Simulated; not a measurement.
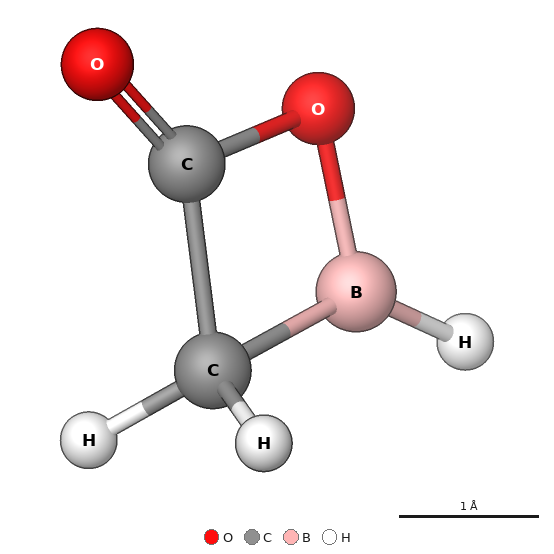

The structure as it stands in the input.

Input:

```yaml
crystal:
  periodic: [false, false, false]
  atoms:
    - {symbol: O, position_ang: [-1.022044, 1.632490, -1.067749]}
    - {symbol: C, position_ang: [-0.518061, 0.676990, -0.600214]}
    - {symbol: C, position_ang: [0.340119, 0.311120, 0.598553]}
    - {symbol: B, position_ang: [0.192005, -1.103849, -0.081035]}
    - {symbol: O, position_ang: [-0.587315, -0.631657, -1.124527]}
    - {symbol: H, position_ang: [1.315853, 0.799464, 0.602088]}
    - {symbol: H, position_ang: [-0.148506, 0.493803, 1.556907]}
    - {symbol: H, position_ang: [0.520149, -2.235462, 0.059977]}
basis:
  gaussian: {orbitals: def2-SVP}
hamiltonian: {xc: {name: revPBE}}
md: {timestep: 2 fs, n_steps: 30, ensemble: nvt_langevin, temperature: 500, initial_velocities: maxwell_boltzmann, friction: 0.01, seed: 922}
```

It was started with:

```sh
dft run in.yaml --threads 2 --pin off --events-out ev --progress --plain --max-ram 4352MiB
```

Result (its end):

```
mean field -6886.42713231 eV, -253.0715293243 hartree, gradient 2.4e-5 eV, S^2 0.000000; 1 other end points of the search recorded, 0 dependent functions left out
the calculation of the forces begins
reference -6886.42716681 eV, -253.0715305924 hartree; 18, 18 occupied and 67, 67 virtual orbitals, 930 factors
md step    30: t =    60.00 fs  T =   344.9 K  F+E_penalty+E_count = -6886.42713231 eV  E_kin = 0.356658 eV  (29 SCF iters)
Total energy: -6886.42716681 eV, -253.0715305924 hartree
Atom 0 at    -1.314795     1.605545    -0.993207 Å, force     0.863977    -0.050325     1.460398 eV/Å
Atom 1 at    -0.628958     0.711842    -0.559432 Å, force    -1.010804     0.047888    -2.011325 eV/Å
Atom 2 at     0.299641     0.165663     0.553557 Å, force    -0.369851     1.732534     0.615573 eV/Å
Atom 3 at     0.239398    -1.091170    -0.388533 Å, force    -0.348348     0.068494     0.256112 eV/Å
Atom 4 at    -0.565838    -0.517915    -1.363204 Å, force     0.513019    -0.387649     0.388813 eV/Å
Atom 5 at     1.293576     0.690962     0.535870 Å, force    -0.335502    -0.097930     0.096116 eV/Å
Atom 6 at    -0.161807     0.325096     1.576409 Å, force     0.458750    -0.474622    -0.554198 eV/Å
Atom 7 at     0.713879    -2.166196    -0.336060 Å, force     0.228759    -0.838390    -0.251490 eV/Å
Dipole moment:     0.367844    -0.157023     0.438237 e Å
```

The run converged.

Time and hardware: the run behind this (8 atoms in its input) took 34 s of wall time on 2 threads of Arm Neoverse V2. The host was shared, so the time is rough. The program was a development build.
